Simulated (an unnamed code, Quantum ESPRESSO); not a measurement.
# Are band offsets transitive? CuI, InP and MgSe

**Set-up.** Quantum ESPRESSO 7.5, LDA with GBRV files. Each pair is a 5 + 5 layer (110) superlattice with atoms on ideal cubic sites at the pair's mean lattice constant; bulk valence tops are placed on the mean potential of each half. An offset X/Y is the valence top of Y less that of X.

```
interface  a (Å)  valence offset (eV)
  CuI/InP    5.9               +0.358
 InP/MgSe  5.855               −1.724
```

**Question.** What is the offset CuI/MgSe, computed at a = 5.914 Å?

**Worked estimate.** If offsets were properties of the bulk crystals alone, they would add: +0.358 + (−1.724) = −1.366 eV.

**The withheld run.** −1.079 eV; the sum misses by −0.287 eV. The rule fails by more than 0.15 eV here. The three lattice constants differ by up to 1.0 %, so strain shifts of the valence tops enter the miss along with interface dipoles.

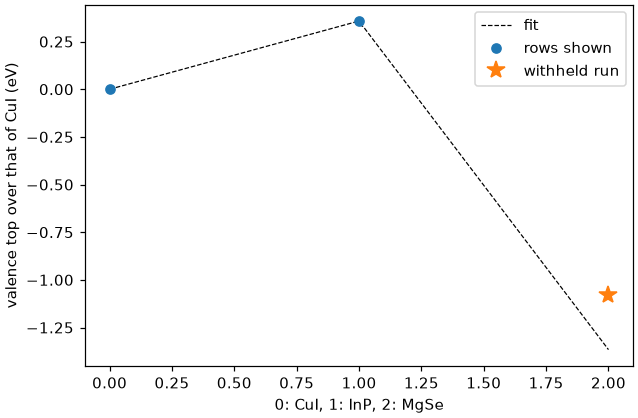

The rows shown, the fit and the withheld run.

**Limits.** No interface relaxation, no spin-orbit coupling, thickness untested.

Wall times in the study that this comes from, which may hold more runs than are used here (LDA), on shared hosts:

| program | run | formula | atoms | k-mesh | cutoff | hardware | runs | wall time |
| --- | --- | --- | --- | --- | --- | --- | --- | --- |
| Quantum ESPRESSO's pw.x | SCF | various | 4 to 20 | 6×8×1 to 6×8×8 | 40 Ry | 4 MPI ranks of Arm Neoverse V2 | 6 | 10 s to 32 min each |
| Quantum ESPRESSO's pw.x | bands at fixed density | CuI; InP; MgSe | 4 | – | 40 Ry | 4 MPI ranks of Arm Neoverse V2 | 4 | 15 to 27 s each |
| Quantum ESPRESSO's average.x | – | various | 4 to 20 | – | – | 1 thread of Arm Neoverse V2 | 6 | 0.47 to 0.6 s each |
| Quantum ESPRESSO's pw.x | SCF | InP; MgSe; MgInPSe | 4 to 20 | 6×8×1 to 6×8×8 | 40 Ry | 4 MPI ranks of Arm Neoverse V1 | 3 | 12 s to 22 min each |
| Quantum ESPRESSO's pw.x | bands at fixed density | InP; MgSe | 4 | – | 40 Ry | 4 MPI ranks of Arm Neoverse V1 | 2 | 16 to 25 s each |
| Quantum ESPRESSO's average.x | – | InP; MgSe; MgInPSe | 4 to 20 | – | – | 1 thread of Arm Neoverse V1 | 3 | 0.47 to 0.56 s each |

Each time is that of one step. Some steps read the files of earlier runs, which need not all be listed here.

[Logs are printed without paths, hosts, clocks, repeated set-up lines and the standing remarks that a program may print on its own settings, such as how far it seeks lower states.]
